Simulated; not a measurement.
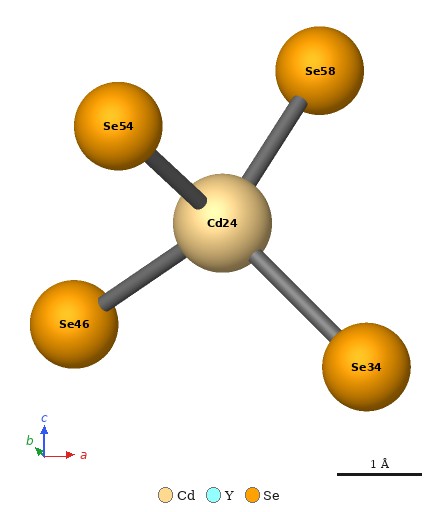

This is the input geometry for a relaxation of a defect cell of composition Cd₃₀Y₂Se₃₂. A ball-and-stick model of the atoms within 4.2 Å of the atom that moves most (axes of the cell of the calculation), seen slightly off an axis.

These are results of DFT, PBEsol, PAW, plane waves, not measurements.

Settings: plane-wave cutoff 420 eV; k-point mesh 1 × 1 × 1; mesh shifted by (0.25, 0.25, 0.25); no spin polarisation; atoms relaxed in a fixed cell; force threshold 0.03 eV/Å; at most 80 steps.

```xyz
64
Lattice="12.1600 0.0000 0.0000 0.0000 12.1600 0.0000 0.0000 0.0000 12.1600" Properties=species:S:1:pos:R:3 pbc="T T T"
Cd   12.1449    0.0076   12.1545
Cd    0.0172   12.1318    6.0661
Cd   12.1534    6.0478    0.0075
Cd    0.0390    6.0621    6.0911
Cd    6.0622    0.0135    0.0253
Cd    6.0656    0.0073    6.0931
Cd    6.0818    6.0980    0.0252
Cd    3.0281    3.0633    6.1041
Cd    3.0608    9.1544    0.0095
Cd    3.0306    9.1451    6.0917
Cd    9.0906    3.0417    0.0051
Cd    9.0931    3.0534    6.0972
Cd    9.1150    9.1338    0.0033
Cd    9.0814    9.1393    6.0800
Cd    3.0246   12.1391    3.0291
Cd    3.0388    0.0349    9.1313
Cd    2.9973    6.0622    3.0244
Cd    3.0187    6.0771    9.1472
Cd    9.0961   12.1476    3.0796
Cd    9.1320    0.0267    9.1489
Cd    9.1410    6.0737    3.0413
Cd    9.1174    6.0871    9.1045
Cd    0.0087    3.0514    3.0224
Cd    0.0418    3.0460    9.1075
Cd    0.0066    9.1270    3.0380
Cd    0.0176    9.1190    9.1066
Cd    6.0850    3.0176    3.0717
Cd    6.0728    3.0088    9.0984
Cd    6.0862    9.1446    3.0182
Cd    6.0581    9.0907    9.1202
Y     6.0895    6.1014    6.1199
Y     3.0208    2.9849    0.0109
Se    1.4962    1.5044    1.5382
Se    1.5144    1.5155    7.6036
Se    1.5095    7.5711    1.5189
Se    1.5266    7.6000    7.5941
Se    7.6280    1.5398    1.5463
Se    7.5843    1.4921    7.6326
Se    7.5929    7.6038    1.5315
Se    7.5983    7.5632    7.5953
Se    4.5244    4.5713    1.5452
Se    4.5372    4.5606    7.5927
Se    4.5666   10.6707    1.5038
Se    4.5537   10.6492    7.5964
Se   10.6354    4.5775    1.5105
Se   10.6673    4.5345    7.6167
Se   10.6031   10.6173    1.5046
Se   10.6596   10.6643    7.6352
Se    4.5589    1.5398    4.5609
Se    4.5696    1.4942   10.6378
Se    4.5707    7.6388    4.5558
Se    4.5456    7.5422   10.6368
Se   10.6286    1.5169    4.5505
Se   10.6448    1.5185   10.6749
Se   10.6767    7.6276    4.5793
Se   10.5881    7.5863   10.6765
Se    1.5335    4.5194    4.5850
Se    1.5097    4.5544   10.6090
Se    1.5458   10.6298    4.5725
Se    1.5392   10.6582   10.6518
Se    7.6100    4.5605    4.5473
Se    7.5900    4.5627   10.6592
Se    7.6299   10.6221    4.5964
Se    7.6261   10.6262   10.6215
```

**Predict the outcome.**

After 3 geometry steps the energy has fallen by 0.578 eV per cell of the calculation. Largest force component: 0.74 eV/Å at the start, 0.017 eV/Å at the end. The largest moves, 0.11 Å, are those of Cd16 and Cd24. Cd24 goes along [−3 −1 −1]. Largest moves by element: Cd 0.11 Å, Se 0.09 Å, Y 0.05 Å. The cell doesn't change. Among the contacts that change: Cd24–Se58 2.585 → 2.678 Å, Cd24–Se54 2.686 → 2.615 Å, Cd24–Se34 2.602 → 2.619 Å, Cd24–Se46 2.606 → 2.612 Å. Among the angles between lasting bonds that change: Se46–Cd24–Se54 108.5° → 111.5°, Se46–Cd24–Se58 109.5° → 106.9°, Se34–Cd24–Se58 110.9° → 108.6°.

The end point in the same view:

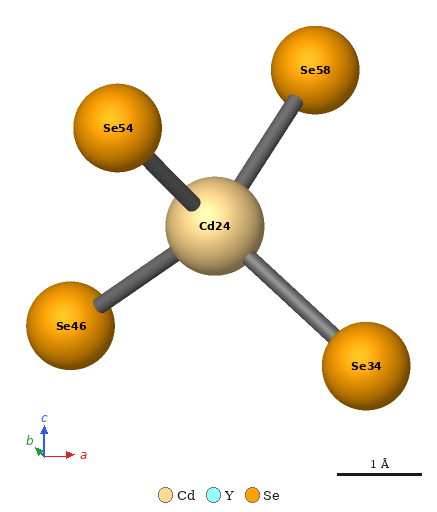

The PBEsol relaxation behind this (64 atoms in its input) took 13 s of wall time on one NVIDIA GB300 GPU, with 8 threads of Arm Neoverse V2. The command was `dft run in.yaml --threads 8 --pin off --max-ram 118750MiB --runs-dir r --events-out ev --progress --plain --backend cuda --devices 0,`. The host was shared with other jobs. The program was a development build.
